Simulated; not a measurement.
**C2H9BOSi: density, localisation and related maps**

```csv
atom,x (Å),y (Å),z (Å)
B,-1.6032,0.5233,1.0520
C,-0.3845,0.5009,0.1305
Si,0.7121,-0.6887,1.3102
O,-0.5951,-0.1242,-1.1476
C,0.4906,0.0385,-2.0789
H,-2.5507,-0.1682,0.8332
H,-1.5383,1.1669,2.0625
H,0.1804,1.4419,0.0509
H,1.6125,-1.4846,0.4116
H,-0.1631,-1.6463,2.0712
H,1.5304,0.1089,2.2862
H,0.6867,1.1015,-2.2766
H,1.4143,-0.4334,-1.7170
H,0.1747,-0.4492,-3.0012
```

Computed with RKS PBE0/6-31G.

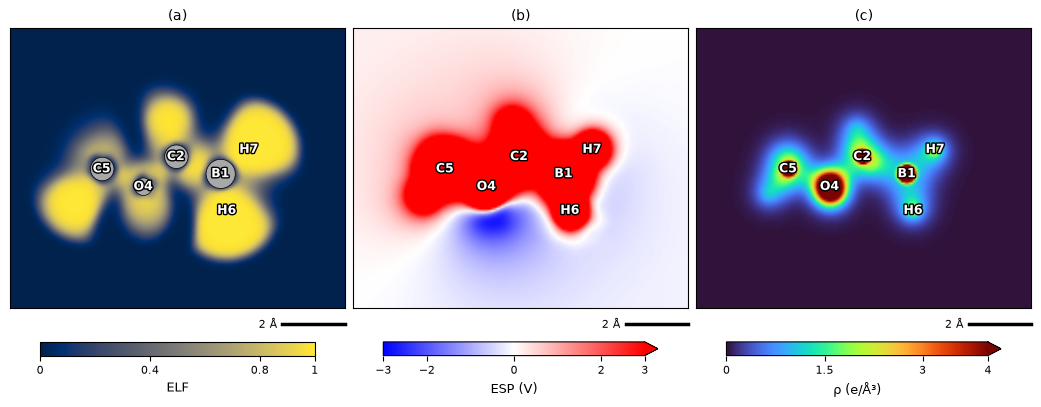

Figure 1. (a) ELF; (b) molecular electrostatic potential; (c) electron density on the plane of atoms H6, B1 and H7. Grey discs cover the atomic cores in the ELF map.

> What does the map show?

Atoms in the plane: B, C, O and H. C–O (1.44 Å): the density is about 1.7 e/Å³ at the midpoint, with its minimum of 1.5 e/Å³ about 0.6 Å from C; the ELF peaks at about 0.85 between the atoms; a shared but strongly polarised pair. C–B (1.53 Å): ρ is about 1.5 e/Å³ halfway; the ELF peaks at about 0.95 between the atoms (a covalent bond). B–H (1.19 Å): the density is about 1.2 e/Å³ at the midpoint; the ELF climbs to about 1 towards the hydrogen, as it does in any bond to H (a covalent bond by its length). The ELF also peaks beside O4, away from the bonds: lone-pair regions. In this plane, outside the dense part of the molecule, the potential is most negative (−2.7 V) near O4.

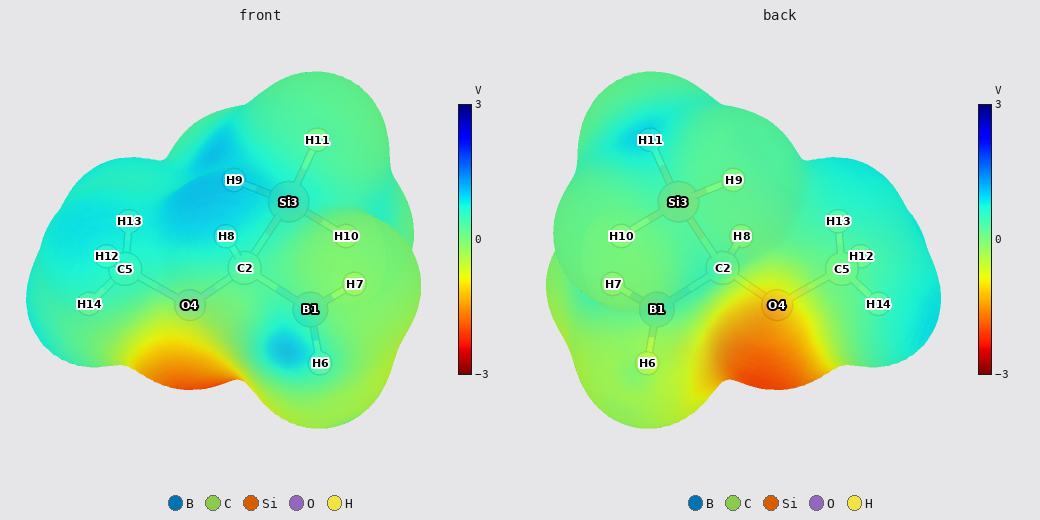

Figure 2. The molecular electrostatic potential painted on the density surface at 0.002 e/bohr³, seen from the front and from behind; the colour scale runs from red (negative) to blue (positive).

> Describe the electrostatic potential map.

The most negative region (about −2.0 V) lies over O4, the most positive (about +1.1 V) over B1, Si3 and H8. O4 is a likely acceptor of a hydrogen bond.

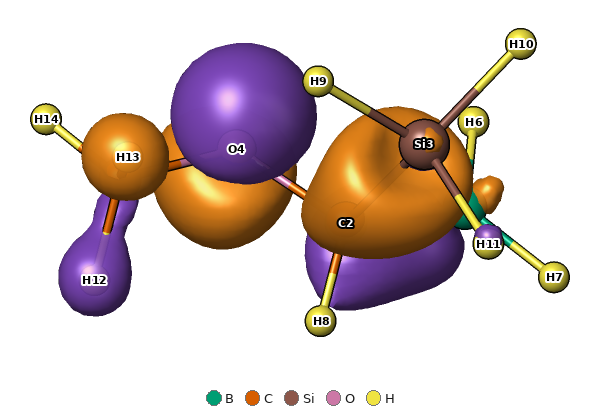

Figure 3. The HOMO at ±0.15 Å⁻³ᐟ² (orange and purple are the two phases), seen from one side.

> What is the character of this orbital?

By Hirshfeld shares it lies mainly on O4 (about 50 %), C2 (about 15 %), Si3 (about 10 %) and B1 (about 5 %). Its energy is −6.86 eV.

Cost: the PBE0/6-31G relaxation behind this (14 atoms in its input) took 2.1 min (wall time) on one thread (processor not recorded). Launch command: `dft run input.yaml --threads 1 --pin off --max-ram 2048MiB --backend cpu --events-out ev --progress --plain --runs-dir out`. The program was a development build.
